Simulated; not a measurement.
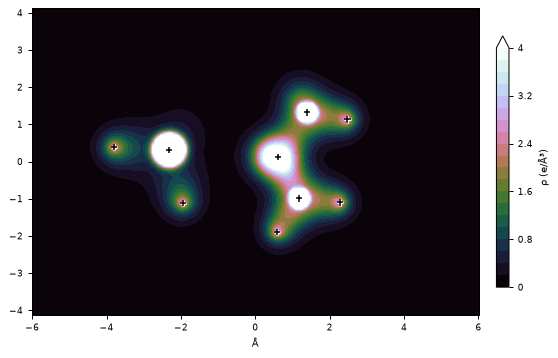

The total electron density on a plane through atoms (crosses mark nuclei in the plane).

The calculation used RKS PBE0-D4/def2-TZVPP.

Candidates:
A. H$_{2}$NNaSi
B. SiH$_{4}$···C$_{2}$H$_{5}$N
C. CH$_{4}$Al$_{2}$O

Which system is this?

Candidate B: SiH$_{4}$···C$_{2}$H$_{5}$N on the plane of atoms N2, C4 and H12, which holds Si, N, C and H. Si1···N2 (2.92 Å): the density falls to about 0.1 e/Å³ on the way. C–N (1.26 Å): the density is about 3 e/Å³ at the midpoint.

Timing: 3 timed runs behind this (PBE0-D4/def2-TZVPP; inputs of 5 to 13 atoms) took 1.8 to 3.2 s of wall time each, on 2 to 4 threads of Arm Neoverse V1 or Arm Neoverse V2. The hosts were shared, and the program was a development build.
